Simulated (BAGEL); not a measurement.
# One shape, several levels: CH3BF2O (SMILES OCB(F)F)

We compute a comparison of 4 runs (HF/6-31G*, B3LYP/6-31G*, PBE0/6-31G*, RI-MP2/6-31G*) of CH3BF2O. 

Program for the calculation: BAGEL 1.2.2.

31 further runs of the same task are left out: 31 set aside as unsound or not needed.

### 1 Starting point

CH3BF2O: 8 atoms, total charge 0, spin state singlet. As SMILES, `OCB(F)F`. Geometry: relaxed at GFN2-xTB. This is one conformer, not always the lowest.

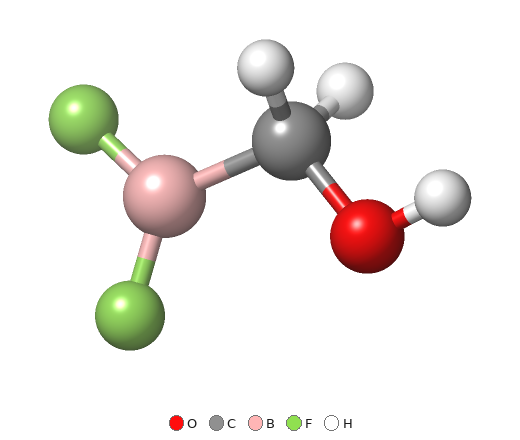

The structure, seen from a chosen angle (oxygen red, carbon grey, boron pink, fluorine green, hydrogen white).

### 2 A single-point energy at HF/6-31G(d) (density fitting with qzvpp-jkfit, spherical functions) (run 1)

The input, input.json:

```json
{ "bagel" : [

{
  "title" : "molecule",
  "basis" : "6-31gs.json",
  "df_basis" : "qzvpp-jkfit",
  "angstrom" : true,
  "geometry" : [
    { "atom" : "O", "xyz" : [      -1.194280,      -0.826910,       0.363320 ] },
    { "atom" : "C", "xyz" : [      -0.272510,       0.244210,       0.281950 ] },
    { "atom" : "B", "xyz" : [       0.974390,      -0.093080,      -0.646240 ] },
    { "atom" : "F", "xyz" : [       1.926320,       0.802610,      -0.822780 ] },
    { "atom" : "F", "xyz" : [       1.159350,      -1.215560,      -1.289860 ] },
    { "atom" : "H", "xyz" : [      -1.925690,      -0.571930,       0.936870 ] },
    { "atom" : "H", "xyz" : [      -0.765780,       1.149030,      -0.107450 ] },
    { "atom" : "H", "xyz" : [       0.098190,       0.511620,       1.284190 ] }
  ]
},

{
  "title" : "hf"
},

{
  "title" : "print",
  "file" : "orbitals.molden",
  "orbitals" : true
}

]}
```

The basis set 6-31G* is read from a file made from the Basis Set Exchange's data (not shown).

Command:

```bash
$ BAGEL_NUM_THREADS=1 BAGEL input.json > input.out
```

Standard output:

```text
* using 1 threads per process

  ===============================================================
  ===============================================================

  *** Geometry ***

  { "atom" : "O", "xyz" : [     -2.256862,     -1.562633,      0.686575 ] },
  { "atom" : "C", "xyz" : [     -0.514969,      0.461490,      0.532808 ] },
  { "atom" : "B", "xyz" : [      1.841330,     -0.175896,     -1.221217 ] },
  { "atom" : "F", "xyz" : [      3.640217,      1.516713,     -1.554829 ] },
  { "atom" : "F", "xyz" : [      2.190854,     -2.297075,     -2.437482 ] },
  { "atom" : "H", "xyz" : [     -3.639027,     -1.080791,      1.770428 ] },
  { "atom" : "H", "xyz" : [     -1.447114,      2.171352,     -0.203051 ] },
  { "atom" : "H", "xyz" : [      0.185552,      0.966822,      2.426767 ] },

  Number of auxiliary basis functions:      435

  Since a DF basis is specified, we compute 2- and 3-index integrals:
    o Being stored without compression. Storage requirement is 0.020 GB

  Number of basis functions:       76
  Number of electrons      :       40

    * METHOD: MOLECULE                             0.44

  *** RHF ***

  === Nuclear Repulsion ===
   166.2669820064

      * DIIS with orbital gradients will be used.

  === RHF iteration (6-31gs.json) ===
      0       -337.88510064          0.02517339           0.09
      1       -338.06376828          0.01520550           0.07
      2       -338.14644201          0.00154997           0.08
      3       -338.14770475          0.00032582           0.07
      4       -338.14775719          0.00008554           0.07
      5       -338.14776171          0.00002425           0.08
      6       -338.14776206          0.00000993           0.08
      7       -338.14776212          0.00000218           0.07
      8       -338.14776212          0.00000074           0.07
      9       -338.14776212          0.00000027           0.07
     10       -338.14776212          0.00000010           0.07
     11       -338.14776212          0.00000003           0.08
     12       -338.14776212          0.00000001           0.06
     13       -338.14776212          0.00000000           0.07
    * SCF iteration converged.

    * Permanent dipole moment:
           (    0.578403,    -0.720860,    -0.697858) a.u.

    * METHOD: HF                                   1.32

    * METHOD: PRINT                                0.02

  ===============================================================
```

Run time: 2.1 s. Hardware: 1 thread of Intel Xeon Platinum 8259CL at 2.50GHz (Skylake/Cascade Lake), shared host; peak memory 0.096 GiB.

### 3 The energy at B3LYP/6-31G(d) (density fitting with qzvpp-jkfit, spherical functions) (run 2)

Edit input.json of step 2 so:

```diff
@@ -19,11 +19,5 @@
 
-{
-  "title" : "hf"
-},
+{ "title" : "ks", "xc_func" : "b3lyp", "charge" : 0 },
 
-{
-  "title" : "print",
-  "file" : "orbitals.molden",
-  "orbitals" : true
-}
+{ "title" : "print", "file" : "orbitals.molden", "orbitals" : true }
```

The basis set 6-31G* is read from a file made from the Basis Set Exchange's data (not shown).

Command:

```bash
$ BAGEL_NUM_THREADS=1 BAGEL input.json > input.out
```

Standard output:

```text
* using 1 threads per process

  ===============================================================
  ===============================================================

  *** Geometry ***

  { "atom" : "O", "xyz" : [     -2.256862,     -1.562633,      0.686575 ] },
  { "atom" : "C", "xyz" : [     -0.514969,      0.461490,      0.532808 ] },
  { "atom" : "B", "xyz" : [      1.841330,     -0.175896,     -1.221217 ] },
  { "atom" : "F", "xyz" : [      3.640217,      1.516713,     -1.554829 ] },
  { "atom" : "F", "xyz" : [      2.190854,     -2.297075,     -2.437482 ] },
  { "atom" : "H", "xyz" : [     -3.639027,     -1.080791,      1.770428 ] },
  { "atom" : "H", "xyz" : [     -1.447114,      2.171352,     -0.203051 ] },
  { "atom" : "H", "xyz" : [      0.185552,      0.966822,      2.426767 ] },

  Number of auxiliary basis functions:      435

  Since a DF basis is specified, we compute 2- and 3-index integrals:
    o Being stored without compression. Storage requirement is 0.020 GB

  Number of basis functions:       76
  Number of electrons      :       40

    * METHOD: MOLECULE                             0.33

  *** Kohn-Sham DFT ***

    * Removing 14927 points whose weight is below 1.00e-10
    * Grid points: 104321

  === Nuclear Repulsion ===
   166.2669820064

       - DIIS with orbital gradients will be used.

  === KS iteration (b3lyp / 6-31gs.json) ===
      0       -310.74952334          0.13650222           0.66
      1       -252.43385645          0.21967660           0.54
      2       -252.72577842          0.19355462           0.48
      3       -281.09982545          0.26875696           0.51
      4       -336.39290734          0.08381295           0.42
      5       -339.46765684          0.02580534           0.50
      6       -339.69365309          0.01379723           0.62
      7       -339.75147675          0.00653866           0.64
      8       -339.76602164          0.00143710           0.57
      9       -339.76668096          0.00047520           0.59
     10       -339.76675269          0.00012672           0.58
     11       -339.76675831          0.00003022           0.58
     12       -339.76675860          0.00000987           0.56
     13       -339.76675864          0.00000133           0.56
     14       -339.76675864          0.00000079           0.51
     15       -339.76675864          0.00000027           0.50
     16       -339.76675864          0.00000007           0.50
     17       -339.76675864          0.00000003           0.48
     18       -339.76675864          0.00000001           0.58
     19       -339.76675864          0.00000000           0.60
    * SCF iteration converged.

    * Permanent dipole moment:
           (    0.520091,    -0.618874,    -0.612884) a.u.

    * METHOD: KS                                  12.16

    * METHOD: PRINT                                0.02

  ===============================================================
```

It took 13 s on 1 thread of Intel Xeon Platinum 8259CL at 2.50GHz (Skylake/Cascade Lake), shared host; peak memory 0.38 GiB.

Run 3 isn't shown in full; the table further down has it.

### 4 A single-point energy at RI-MP2/6-31G(d) (density fitting with qzvpp-jkfit, spherical functions) (run 4)

The input, input.json:

```json
{ "bagel": [

{
  "title": "molecule",
  "basis": "6-31gs.json",
  "df_basis": "qzvpp-jkfit",
  "angstrom": true,
  "geometry": [
    { "atom": "O", "xyz": [   -1.194280,   -0.826910,    0.363320 ] },
    { "atom": "C", "xyz": [   -0.272510,    0.244210,    0.281950 ] },
    { "atom": "B", "xyz": [    0.974390,   -0.093080,   -0.646240 ] },
    { "atom": "F", "xyz": [    1.926320,    0.802610,   -0.822780 ] },
    { "atom": "F", "xyz": [    1.159350,   -1.215560,   -1.289860 ] },
    { "atom": "H", "xyz": [   -1.925690,   -0.571930,    0.936870 ] },
    { "atom": "H", "xyz": [   -0.765780,    1.149030,   -0.107450 ] },
    { "atom": "H", "xyz": [    0.098190,    0.511620,    1.284190 ] }
  ]
},
{
  "title": "hf",
  "charge": 0
},
{
  "title": "mp2",
  "charge": 0,
  "ncore": 5
}

]}
```

The basis set 6-31G* is read from a file made from the Basis Set Exchange's data (not shown).

Command:

```bash
$ BAGEL_NUM_THREADS=1 BAGEL input.json > input.out
```

Standard output:

```text
* using 1 threads per process

  ===============================================================
  ===============================================================

  *** Geometry ***

  { "atom" : "O", "xyz" : [     -2.256862,     -1.562633,      0.686575 ] },
  { "atom" : "C", "xyz" : [     -0.514969,      0.461490,      0.532808 ] },
  { "atom" : "B", "xyz" : [      1.841330,     -0.175896,     -1.221217 ] },
  { "atom" : "F", "xyz" : [      3.640217,      1.516713,     -1.554829 ] },
  { "atom" : "F", "xyz" : [      2.190854,     -2.297075,     -2.437482 ] },
  { "atom" : "H", "xyz" : [     -3.639027,     -1.080791,      1.770428 ] },
  { "atom" : "H", "xyz" : [     -1.447114,      2.171352,     -0.203051 ] },
  { "atom" : "H", "xyz" : [      0.185552,      0.966822,      2.426767 ] },

  Number of auxiliary basis functions:      435

  Since a DF basis is specified, we compute 2- and 3-index integrals:
    o Being stored without compression. Storage requirement is 0.020 GB

  Number of basis functions:       76
  Number of electrons      :       40

    * METHOD: MOLECULE                             0.32

  *** RHF ***

  === Nuclear Repulsion ===
   166.2669820064

      * DIIS with orbital gradients will be used.

  === RHF iteration (6-31gs.json) ===
      0       -337.88510064          0.02517339           0.06
      1       -338.06376828          0.01520550           0.06
      2       -338.14644201          0.00154997           0.07
      3       -338.14770475          0.00032582           0.05
      4       -338.14775719          0.00008554           0.05
      5       -338.14776171          0.00002425           0.05
      6       -338.14776206          0.00000993           0.05
      7       -338.14776212          0.00000218           0.05
      8       -338.14776212          0.00000074           0.05
      9       -338.14776212          0.00000027           0.05
     10       -338.14776212          0.00000010           0.05
     11       -338.14776212          0.00000003           0.06
     12       -338.14776212          0.00000001           0.07
     13       -338.14776212          0.00000000           0.06
    * SCF iteration converged.

    * Permanent dipole moment:
           (    0.578403,    -0.720860,    -0.697858) a.u.

    * METHOD: HF                                   0.97

  *** RHF ***

  === Nuclear Repulsion ===
   166.2669820064

      * DIIS with orbital gradients will be used.

  === RHF iteration (6-31gs.json) ===
      0       -338.14776212          0.00000000           0.05
    * SCF iteration converged.

    * Permanent dipole moment:
           (    0.578403,    -0.720860,    -0.697858) a.u.

  === DF-MP2 calculation ===

    * freezing 5 orbitals
    * 3-index integral transformation done
    * assembly done

      MP2 correlation energy:   -0.7125818232      0.04

      MP2 total energy:       -338.8603439435

    * METHOD: MP2                                  0.18

  ===============================================================
```

It took 1.8 s on 1 thread of Intel Xeon Platinum 8259CL at 2.50GHz (Skylake/Cascade Lake), shared host; peak memory 0.097 GiB.

### 5 Overview of the runs

| run | level | frozen core orbitals | energy (Eh) | dipole moment (D) | HOMO energy (eV) | LUMO energy (eV) | wall time |
| --- | --- | --- | --- | --- | --- | --- | --- |
| 1 | HF/6-31G* (density fitting with qzvpp-jkfit, spherical functions) | – | -338.147762 | 2.94 | -12.46 | 4.83 | 2.1 s |
| 2 | B3LYP/6-31G* (density fitting with qzvpp-jkfit, spherical functions) | – | -339.766759 | 2.58 | -7.47 | 0.55 | 13 s |
| 3 | PBE0/6-31G* (density fitting with qzvpp-jkfit, spherical functions) | – | -339.414203 | 2.64 | -7.81 | 0.79 | 9.3 s |
| 4 | RI-MP2/6-31G* (density fitting with qzvpp-jkfit, spherical functions) | 5 | -338.860344 | – | – | – | 1.8 s |

### 6 What came out

| quantity | value |
| --- | --- |
| run 4: total energy | -338.86034 Eh |
| run 4: correlation energy (5 core orbitals frozen) | -712.6 mEh |

In words: Over runs 1, 2, 3 the dipole moment (its size) runs from 2.58 D (B3LYP/6-31G*) to 2.94 D (HF/6-31G*). Over runs 1, 2, 3 the HOMO–LUMO gap runs from 8.02 eV (B3LYP/6-31G*) to 17.28 eV (HF/6-31G*). Exact exchange widens orbital gaps. Totals of different functionals can't be ranked against each other. All runs together took 26 s, the longest 13 s.
